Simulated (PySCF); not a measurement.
**Eu(NC)2: how settings move a single point**

Which settings matter for Eu(NC)2? Each run alters one on purpose. It is a constructed species; whether it can be made isn't addressed.

Method: PBE, Eu lcecp-0-SVP with ECP53, N def2-SVP, C def2-SVP; scalar-relativistic core potentials, no spin–orbit coupling; program: PySCF 2.14.0.

2 further runs of the same task are left out: 2 for a known fault of the program.

### 1 Where the work starts

5 atoms, charge 0, spin multiplicity 1.

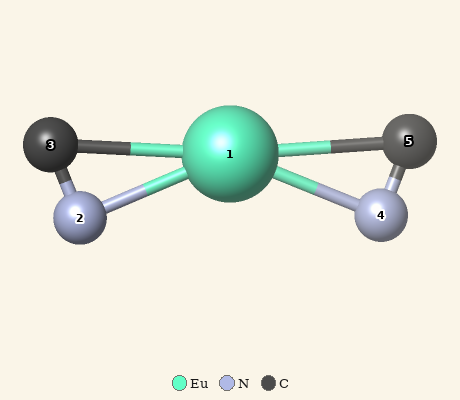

The geometry (europium green, nitrogen light blue, carbon dark grey); atoms are numbered from 1 in the order of the file.

Coordinates:

| atom | x (Å) | y (Å) | z (Å) |
| --- | --- | --- | --- |
| Eu1 | 0.0386 | -0.2479 | 0.0000 |
| N2 | -0.1069 | 0.6859 | 2.2896 |
| C3 | 0.0638 | -0.4097 | 2.7270 |
| N4 | -0.1069 | 0.6859 | -2.2896 |
| C5 | 0.0638 | -0.4097 | -2.7270 |

Formal oxidation states: Eu +2. Each metal's 7 4f electrons lie in its core potential, so multiplicities, spins and levels count the valence alone. An earlier session relaxed this geometry at PBE, Eu lcecp-0-SVP with ECP53, N def2-SVP, C def2-SVP (singlet, point group C2v).

The sound run used a (50, 194) grid (finer on f atoms), a threshold of 1e-8 and at most 55 cycles, and ended at -214.741986 Eh.

### 2 Altered run 1

The input, run.py (the lines that set the calculation):

```python
mol = gto.M(atom='''
Eu     0.03863    -0.24793     0.00000
N     -0.10687     0.68590     2.28961
C      0.06383    -0.40971     2.72697
N     -0.10687     0.68590    -2.28961
C      0.06383    -0.40971    -2.72697''',
    basis={'Eu': 'lcecp-0-SVP', 'N': 'def2-SVP', 'C': 'def2-SVP'},
    ecp={'Eu': 'lcecp-0-SVP'},
    charge=0, spin=0)
mf = dft.RKS(mol, xc='PBE')
mf.grids.atom_grid = (30, 86)  # f atoms: unpruned
mf = mf.density_fit()  # fitting sets: Eu AutoAux, N def2-universal-JKFIT, C def2-universal-JKFIT
mf.conv_tol = 1e-08; mf.max_cycle = 55
mf.kernel(dm0)  # dm0: free metal ions and neutral atoms
```

Run with:

```
> OMP_NUM_THREADS=2 python run.py
```

Output:

```text
init E= -222.170630581283
cycle= 1 E= -210.055660571743  delta_E= 12.1  |g|= 3.49  |ddm|= 5.24
cycle= 2 E= -194.892594189355  delta_E= 15.2  |g|= 5.09  |ddm|= 8.62
cycle= 3 E= -214.646320539873  delta_E= -19.8  |g|= 0.564  |ddm|= 7.17
cycle= 4 E= -214.487938606054  delta_E= 0.158  |g|= 1.03  |ddm|= 1.51
cycle= 5 E= -214.698896514329  delta_E= -0.211  |g|= 0.342  |ddm|= 0.906
cycle= 6 E= -214.737027258904  delta_E= -0.0381  |g|= 0.112  |ddm|= 0.399
cycle= 7 E= -214.741178177823  delta_E= -0.00415  |g|= 0.0302  |ddm|= 0.176
cycle= 8 E= -214.741443535562  delta_E= -0.000265  |g|= 0.00383  |ddm|= 0.0439
cycle= 9 E= -214.741448310791  delta_E= -4.78e-06  |g|= 0.000973  |ddm|= 0.00832
cycle= 10 E= -214.741448625052  delta_E= -3.14e-07  |g|= 0.000238  |ddm|= 0.00195
cycle= 11 E= -214.741448649314  delta_E= -2.43e-08  |g|= 2.83e-05  |ddm|= 0.000421
cycle= 12 E= -214.741448649644  delta_E= -3.29e-10  |g|= 3.37e-06  |ddm|= 5.74e-05
Extra cycle  E= -214.741448649623  delta_E= 2.11e-11  |g|= 9.99e-06  |ddm|= 1.22e-05
converged SCF energy = -214.741448649623
```

Run time: 4.7 s. Hardware: 2 threads of Arm Neoverse N1, shared host.

Changed: the integration grid, to (30, 86). It converges in 12 cycles, +0.015 eV from the sound run, with a largest force component of 0.07 eV/Å. The setting is unsound, so these numbers aren't the compound's.

### 3 Altered run 2

The input, run.py (the lines that set the calculation):

```python
mol = gto.M(atom='''
Eu     0.04326    -0.27769     0.00000
N     -0.11969     0.76820     2.56436
C      0.07149    -0.45887     3.05421
N     -0.11969     0.76820    -2.56436
C      0.07149    -0.45887    -3.05421''',
    basis={'Eu': 'lcecp-0-SVP', 'N': 'def2-SVP', 'C': 'def2-SVP'},
    ecp={'Eu': 'lcecp-0-SVP'},
    charge=0, spin=0)
mf = dft.RKS(mol, xc='PBE')
mf.grids.atom_grid = (50, 194)  # f atoms: unpruned, at least (60, 302)
mf = mf.density_fit()  # fitting sets: Eu AutoAux, N def2-universal-JKFIT, C def2-universal-JKFIT
mf.conv_tol = 1e-08; mf.max_cycle = 55
mf.kernel(dm0)  # dm0: free metal ions and neutral atoms
```

Run with:

```
> OMP_NUM_THREADS=2 python run.py
```

Output:

```text
init E= -221.613463207505
cycle= 1 E= -203.304589113055  delta_E= 18.3  |g|= 4.73  |ddm|= 6.39
cycle= 2 E= -180.185501598307  delta_E= 23.1  |g|= 5.77  |ddm|= 10.6
cycle= 3 E= -214.353952523476  delta_E= -34.2  |g|= 0.996  |ddm|= 8.68
cycle= 4 E= -211.267645056319  delta_E= 3.09  |g|= 3.27  |ddm|= 3.54
cycle= 5 E= -214.384058076018  delta_E= -3.12  |g|= 0.83  |ddm|= 2.55
cycle= 6 E= -214.4835831774  delta_E= -0.0995  |g|= 0.733  |ddm|= 0.593
cycle= 7 E= -214.31107562975  delta_E= 0.173  |g|= 0.909  |ddm|= 0.837
cycle= 8 E= -214.337669293678  delta_E= -0.0266  |g|= 0.873  |ddm|= 0.089
cycle= 9 E= -214.583715698585  delta_E= -0.246  |g|= 0.437  |ddm|= 0.891
cycle= 10 E= -214.664494302343  delta_E= -0.0808  |g|= 0.0628  |ddm|= 0.741
cycle= 11 E= -214.666093932725  delta_E= -0.0016  |g|= 0.0207  |ddm|= 0.157
cycle= 12 E= -214.66624923584  delta_E= -0.000155  |g|= 0.00265  |ddm|= 0.0293
cycle= 13 E= -214.666251854627  delta_E= -2.62e-06  |g|= 0.000358  |ddm|= 0.00464
cycle= 14 E= -214.666251894411  delta_E= -3.98e-08  |g|= 5.41e-05  |ddm|= 0.000632
cycle= 15 E= -214.666251895184  delta_E= -7.73e-10  |g|= 2.3e-05  |ddm|= 7.45e-05
Extra cycle  E= -214.66625189278  delta_E= 2.4e-09  |g|= 0.000103  |ddm|= 8.16e-05
converged SCF energy = -214.66625189278
```

Wall time 6.1 s (2 threads of Arm Neoverse N1, shared host).

Changed: the scale of all coordinates (1.12). It converges in 15 cycles, +2.061 eV from the sound run, with a largest force component of 8.56 eV/Å. The setting is unsound, so these numbers aren't the compound's.

### 4 Altered run 3

The input, run.py (the lines that set the calculation):

```python
mol = gto.M(atom='''
Eu     0.03863    -0.24793     0.00000
N     -0.10687     0.68590     2.28961
C      0.06383    -0.40971     2.72697
N     -0.10687     0.68590    -2.28961
C      0.06383    -0.40971    -2.72697''',
    basis={'Eu': 'lcecp-0-SVP', 'N': 'def2-SVP', 'C': 'def2-SVP'},
    ecp={'Eu': 'lcecp-0-SVP'},
    charge=0, spin=0)
mf = dft.RKS(mol, xc='PBE')
mf.grids.atom_grid = (50, 194)  # f atoms: unpruned, at least (60, 302)
mf = mf.density_fit()  # fitting sets: Eu AutoAux, N def2-universal-JKFIT, C def2-universal-JKFIT
mf.conv_tol = 1e-08; mf.max_cycle = 56
mf.kernel(dm0)  # dm0: core Hamiltonian
```

Run with:

```
> OMP_NUM_THREADS=2 python run.py
```

Output:

```text
init E= -182.465252269343
cycle= 1 E= -167.613895789267  delta_E= 14.9  |g|= 5.47  |ddm|= 26.9
cycle= 2 E= -167.570195598735  delta_E= 0.0437  |g|= 7.56  |ddm|= 27.3
cycle= 3 E= -189.733207074938  delta_E= -22.2  |g|= 6.86  |ddm|=   12
cycle= 4 E= -203.641905379461  delta_E= -13.9  |g|= 4.08  |ddm|= 4.36
cycle= 5 E= -214.122035010829  delta_E= -10.5  |g|= 1.36  |ddm|= 4.82
cycle= 6 E= -214.489577377299  delta_E= -0.368  |g|= 0.901  |ddm|=  1.7
cycle= 7 E= -214.596298963171  delta_E= -0.107  |g|= 0.686  |ddm|= 0.996
cycle= 8 E= -214.600922145244  delta_E= -0.00462  |g|= 0.776  |ddm|= 0.963
cycle= 9 E= -214.738497813427  delta_E= -0.138  |g|= 0.102  |ddm|= 0.637
cycle= 10 E= -214.741809516938  delta_E= -0.00331  |g|= 0.0234  |ddm|= 0.168
cycle= 11 E= -214.741967144994  delta_E= -0.000158  |g|= 0.00737  |ddm|= 0.0377
cycle= 12 E= -214.741986253644  delta_E= -1.91e-05  |g|= 0.000475  |ddm|= 0.0127
cycle= 13 E= -214.741986336066  delta_E= -8.24e-08  |g|= 0.00011  |ddm|= 0.000877
cycle= 14 E= -214.741986339893  delta_E= -3.83e-09  |g|= 1.05e-05  |ddm|= 0.000179
Extra cycle  E= -214.74198633976  delta_E= 1.33e-10  |g|= 2.65e-05  |ddm|= 3.16e-05
converged SCF energy = -214.74198633976
```

Run time: 6.3 s. Hardware: 2 threads of Arm Neoverse N1, shared host.

Changed: the starting guess (bare core Hamiltonian); the cycle limit is 56. It converges in 14 cycles, at the sound run's energy within 0.001 eV, with a largest force component of 0.01 eV/Å. The result survives the change.

### 5 Altered run 4

run.py (the lines that set the calculation), as its differences from that of step 4:

```diff
@@ -12,3 +12,3 @@
 mf = mf.density_fit()  # fitting sets: Eu AutoAux, N def2-universal-JKFIT, C def2-universal-JKFIT
-mf.conv_tol = 1e-08; mf.max_cycle = 56
-mf.kernel(dm0)  # dm0: core Hamiltonian
+mf.conv_tol = 1e-08; mf.max_cycle = 55
+mf.kernel(dm0)  # dm0: smeared density
```

Run with:

```
> OMP_NUM_THREADS=2 python run.py
```

Output:

```text
init E= -214.673860643768
cycle= 1 E= -214.738791979855  delta_E= -0.0649  |g|= 0.0864  |ddm|= 0.219
cycle= 2 E= -214.734755038107  delta_E= 0.00404  |g|= 0.139  |ddm|= 0.364
cycle= 3 E= -214.741709891259  delta_E= -0.00695  |g|= 0.0349  |ddm|= 0.204
cycle= 4 E= -214.741971246627  delta_E= -0.000261  |g|= 0.00787  |ddm|= 0.0277
cycle= 5 E= -214.741986161429  delta_E= -1.49e-05  |g|= 0.000739  |ddm|= 0.00722
cycle= 6 E= -214.741986329044  delta_E= -1.68e-07  |g|= 0.000188  |ddm|= 0.00119
cycle= 7 E= -214.741986339806  delta_E= -1.08e-08  |g|= 2.03e-05  |ddm|= 0.000283
cycle= 8 E= -214.741986339921  delta_E= -1.16e-10  |g|= 3.09e-06  |ddm|= 3.36e-05
Extra cycle  E= -214.741986339919  delta_E= 2.27e-12  |g|= 4.56e-06  |ddm|= 1.01e-05
converged SCF energy = -214.741986339919
```

Wall time 4.8 s (2 threads of Arm Neoverse N1, shared host).

Changed: the starting guess (smeared density). It converges in 8 cycles, at the sound run's energy within 0.001 eV, with a largest force component of 0.01 eV/Å. The result survives the change.

### 6 Altered run 5

run.py (the lines that set the calculation), as its differences from that of step 5:

```diff
@@ -10,5 +10,5 @@
 mf = dft.RKS(mol, xc='PBE')
-mf.grids.atom_grid = (50, 194)  # f atoms: unpruned, at least (60, 302)
+mf.grids.atom_grid = (10, 14)  # f atoms: unpruned
 mf = mf.density_fit()  # fitting sets: Eu AutoAux, N def2-universal-JKFIT, C def2-universal-JKFIT
 mf.conv_tol = 1e-08; mf.max_cycle = 55
-mf.kernel(dm0)  # dm0: smeared density
+mf.kernel(dm0)  # dm0: free metal ions and neutral atoms
```

Run with:

```
> OMP_NUM_THREADS=2 python run.py
```

Output:

```text
init E= -222.324390693403
cycle= 1 E= -210.240580512022  delta_E= 12.1  |g|= 3.51  |ddm|= 5.41
cycle= 2 E= -195.212355908213  delta_E=   15  |g|= 4.99  |ddm|= 8.69
cycle= 3 E= -214.79300657406  delta_E= -19.6  |g|= 0.648  |ddm|= 7.29
cycle= 4 E= -214.795249626371  delta_E= -0.00224  |g|= 0.693  |ddm|= 1.33
cycle= 5 E= -214.822347595611  delta_E= -0.0271  |g|= 0.524  |ddm|= 0.742
cycle= 6 E= -214.915198953464  delta_E= -0.0929  |g|= 0.155  |ddm|= 0.647
cycle= 7 E= -214.923275750415  delta_E= -0.00808  |g|= 0.0337  |ddm|= 0.285
cycle= 8 E= -214.92359575321  delta_E= -0.00032  |g|= 0.00565  |ddm|= 0.0424
cycle= 9 E= -214.923605629642  delta_E= -9.88e-06  |g|= 0.00149  |ddm|= 0.0111
cycle= 10 E= -214.923606563794  delta_E= -9.34e-07  |g|= 0.000212  |ddm|= 0.00319
cycle= 11 E= -214.923606579531  delta_E= -1.57e-08  |g|= 4.83e-05  |ddm|= 0.000388
cycle= 12 E= -214.923606580341  delta_E= -8.1e-10  |g|= 1.03e-05  |ddm|= 9.31e-05
Extra cycle  E= -214.923606580343  delta_E= -1.53e-12  |g|= 9.93e-06  |ddm|= 2.37e-05
converged SCF energy = -214.923606580343
```

Run time: 4.3 s. Hardware: 2 threads of Arm Neoverse N1, shared host.

Changed: the integration grid, to (10, 14). It converges in 12 cycles, -4.942 eV from the sound run, with a largest force component of 1.24 eV/Å. The setting is unsound, so these numbers aren't the compound's.

### 7 Results

| run | changed | ending | energy change (eV) | cycles | time | usable |
| --- | --- | --- | --- | --- | --- | --- |
| 1 | the integration grid | converged | +0.015 | 12 | 4.7 s | no |
| 2 | the scale of all coordinates | converged | +2.061 | 15 | 6.1 s | no |
| 3 | the starting guess | converged | 0.000 | 14 | 6.3 s | yes |
| 4 | the starting guess | converged | 0.000 | 8 | 4.8 s | yes |
| 5 | the integration grid | converged | -4.942 | 12 | 4.3 s | no |

2 of 5 altered runs give a usable result. 3 ended normally with numbers unfit to quote.
